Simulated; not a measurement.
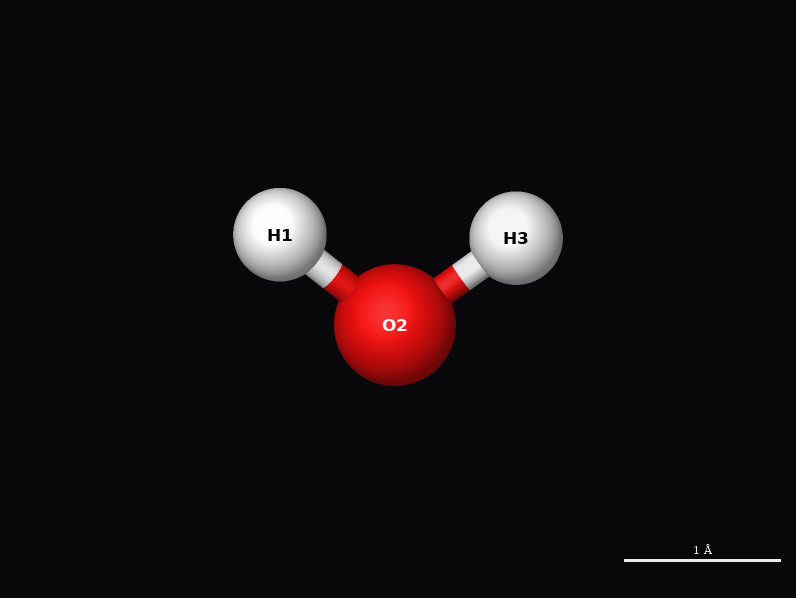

The atoms are numbered. Computed geometry: PBE0-D4/def2-TZVP optimisation.

Describe the coordination of atom 2.

O2 has 2 neighbours (H1 at 0.96, H3 at 0.96 Å); the arrangement is bent.

Timing: the PBE0-D4/def2-TZVP relaxation behind this (3 atoms in its input) took 0.55 s (wall time) on 4 threads of AMD EPYC 7R13. The host was shared with other jobs. The program was a development build.
